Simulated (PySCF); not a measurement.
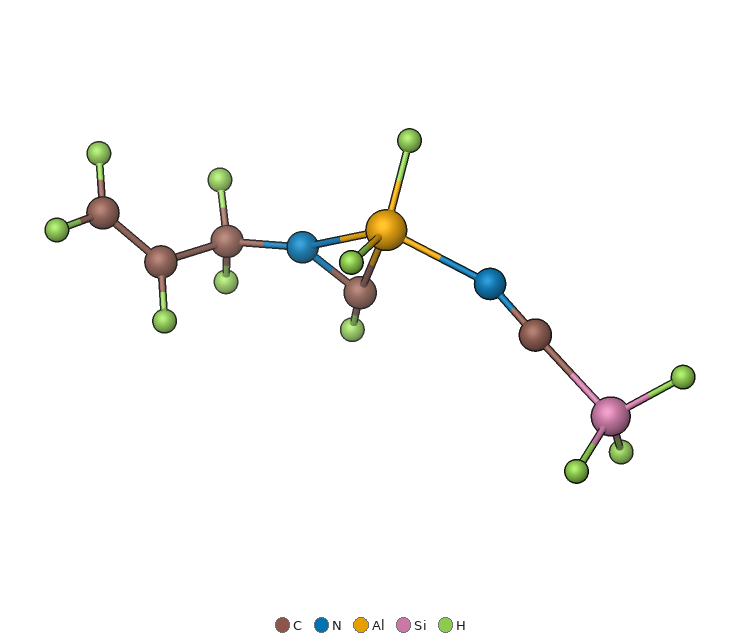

The computed structure is the end point of a GFN2-xTB optimisation. No frequency run is at hand to confirm it as a minimum. Properties computed with PBE0/pcSseg-1, gas phase (PySCF 2.14.0).

> Estimate the HOMO–LUMO gap.

4.63 eV.

> What is the dipole moment?

6.55 D.

> Estimate the HOMO energy (Kohn–Sham orbital).

−6.09 eV.

The geometry is semi-empirical. Around Al, Si such bond lengths and angles can be off by a tenth of an ångström or more and by several degrees, and values that hang on the shape move with them.

Timing: the PBE0/pcSseg-1 NMR shielding run behind this (20 atoms in its input) took 1.9 min on one thread of Arm Neoverse N1, with a peak memory of 1 GiB. The host was shared with other jobs.
